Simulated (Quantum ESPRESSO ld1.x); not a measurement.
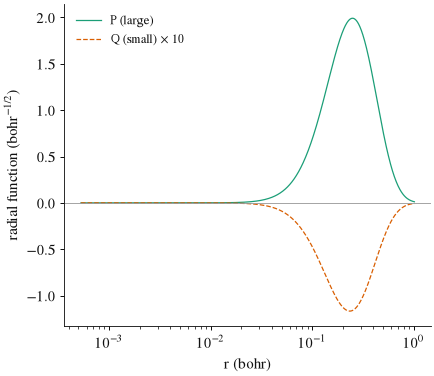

The Am⁴⁵⁺ ion in the configuration [Kr] 4d10 4f4 (open shells shared over both j by 2j + 1). The calculation used Quantum ESPRESSO ld1.x 7.5 at this level: Dirac Kohn-Sham, PW91, spin-unpolarised, spherical densities, point nucleus.

The plot shows the large and small radial components of one occupied spinor.

Which spinor (n, l, j) is it?

It is 4f7/2. The spinor has κ = −4: the large component has l = 3 and 0 radial nodes, the small one has l = 4. The small component carries 0.33 % of the norm; ⟨r⟩ = 0.292 bohr and the eigenvalue is −2198 eV. The nodes of P give n − l − 1 and its extent picks the shell; Q has as many nodes as P for κ < 0 and one more for κ > 0.

The run behind this took 1.4 s on one thread (processor not recorded).
